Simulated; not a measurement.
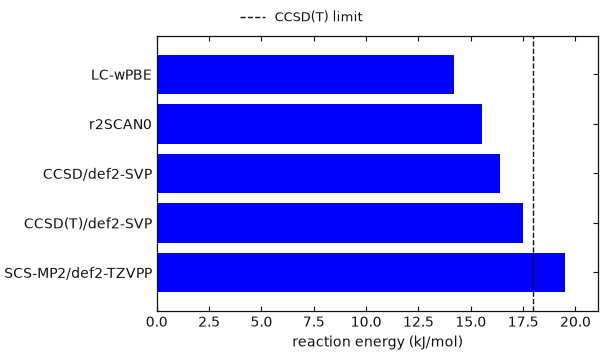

Electronic reaction energy of AlH₃O₃ ([OH][Al]([OH])[OH]) + CH₆O₃SZr (C[O][Zr]([OH])([OH])[SH]) → CH₅AlO₃ (C[O][Al]([OH])[OH]) + ZrH₄SO₃ ([OH][Zr]([OH])([OH])[SH]) (SMILES in brackets) at several levels (functionals in def2-TZVPP unless a basis is named), isolated molecules at PBE0-D4 triple-zeta geometries, minima by their frequencies, no zero-point or thermal terms. The line is frozen-core CCSD(T) at the basis limit (MP2 extrapolated from triple and quadruple zeta, plus CCSD(T) less MP2 in a smaller set). The distance of CCSD/def2-SVP, CCSD(T)/def2-SVP and SCS-MP2/def2-TZVPP to the limit includes basis error. Core potentials past Kr.

**Which level comes closest to the line (CCSD(T) limit), and which misses most?**

Closest CCSD(T)/def2-SVP (17.5 kJ/mol), against 18.0 kJ/mol; farthest LC-wPBE (14.2 kJ/mol).

**What range do the values span, the line included?**

From 14.2 kJ/mol (LC-wPBE) to 19.5 kJ/mol (SCS-MP2/def2-TZVPP).

Known limits of this run: outer-core shells are correlated without core-valence functions, which makes the correlated values less sure; one conformer of each flexible molecule.
